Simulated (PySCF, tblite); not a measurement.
# C₅H₁₀AlB: geometry, infrared bands and NMR shifts

Aim: predict the infrared bands and NMR shifts of C₅H₁₀AlB (`B[C@@H]([AlH2])[C@@H]1C=CC1`).

Programs: tblite 0.8.0 and PySCF 2.14.0, with density-fitted response routines of our own. Each step states its level of theory. These are calculated values for one molecule in the gas phase, unless marked as measured. Atoms are numbered from 0 throughout.

## 1. The molecule as given

17 atoms, charge 0, multiplicity 1; geometry from: force field or distance geometry start.

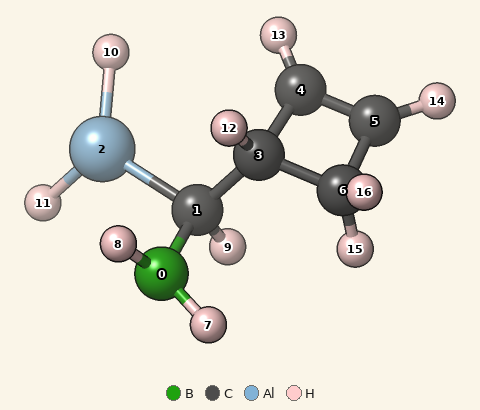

As it starts; boron green, carbon dark grey, aluminium light blue, hydrogen pink, atoms numbered; sticks join atoms by distance.

## 2. Relaxing the molecule with GFN2-xTB

The job: settings as JSON, then the geometry in Å.

```
{"job": {"kind": "relax", "xc": "GFN2-xTB", "basis": "xTB"}, "charge": 0, "multiplicity": 1}
B      0.859000     0.817200    -1.833300
C      0.796700    -0.057000    -0.526500
Al     2.463700     0.250200     0.509600
C     -0.470200     0.321000     0.204400
C     -0.749800    -0.359600     1.464000
C     -1.860000    -0.883800     1.025500
C     -1.724800    -0.271100    -0.298800
H      0.067300     0.555900    -2.664000
H      1.025200     1.989300    -1.657300
H      0.794300    -1.122600    -0.839400
H      2.434600     0.278300     2.111200
H      3.812800    -0.337200    -0.137000
H     -0.514400     1.428300     0.335700
H     -0.224400    -0.419300     2.427100
H     -2.608100    -1.530000     1.491200
H     -1.577400    -1.088600    -1.039100
H     -2.531300     0.441000    -0.583000
```

Launch:

```sh
OMP_NUM_THREADS=1 python probes_run.py task.json out
```

The driver reads the jobs from task.json and runs them one after another.

**Question.** This job is followed by: GFN2-xTB harmonic vibrations, gas phase; GIAO PBE0/pcSseg-1 NMR shielding, non-relativistic, gas phase. What will the session give for the following? strongest single infrared mode (GFN2-xTB); zero-point energy (GFN2-xTB); ¹³C shifts against TMS (PBE0/pcSseg-1); ¹H shifts against TMS (PBE0/pcSseg-1, means over atoms taken as alike); ¹¹B shifts against BF3·OEt2 (PBE0/pcSseg-1); ²⁷Al shifts against AlH4- (PBE0/pcSseg-1); surface potential, least and greatest.

The runs gave:

```
                                                              quantity                                               value
                             strongest single infrared mode (GFN2-xTB)                               1779 cm⁻¹, 409 km/mol
                                          zero-point energy (GFN2-xTB)                                       77.7 kcal/mol
                                ¹³C shifts against TMS (PBE0/pcSseg-1)                 147.8, 146.1, 131.9, 54.4, 46.4 ppm
¹H shifts against TMS (PBE0/pcSseg-1, means over atoms taken as alike)  7.27, 6.44, 6.44, 5.92, 5.83, 4.70, 3.33, 2.27 ppm
                           ¹¹B shifts against BF3·OEt2 (PBE0/pcSseg-1)                                            63.7 ppm
                             ²⁷Al shifts against AlH4- (PBE0/pcSseg-1)                                           278.7 ppm
                                 surface potential, least and greatest                                  -0.45 V and 2.59 V
```

Relaxing lowered the energy by 1.324 eV in 114 steps; the close pair that moved most is B0–Al2, from 2.896 to 2.338 Å. All 45 modes are real, so the xTB geometry is a minimum. The strongest single mode, at 1779 cm⁻¹, moves mainly H11. GFN2-xTB is a fitted tight-binding method: band positions and strengths are rough. Its intensities can rank the bands wrongly. At PBE0/pcSseg-1: The largest span, 306 ppm, is at Al2, where the paramagnetic term is -583 ppm. At PBE0/pcSseg-1, counted by nearest atom on the grid, the HOMO lies on C4, C5 about 22 % each; C1 15 %, the LUMO on Al2 33 %; B0 18 %.

Wall-clock times with 17 atoms in the input: PBE0/pcSseg-1 NMR shielding in PySCF, 33 s, on one thread of Arm Neoverse V1. Time covers all that its run computed. The hosts were shared, so the times are rough.
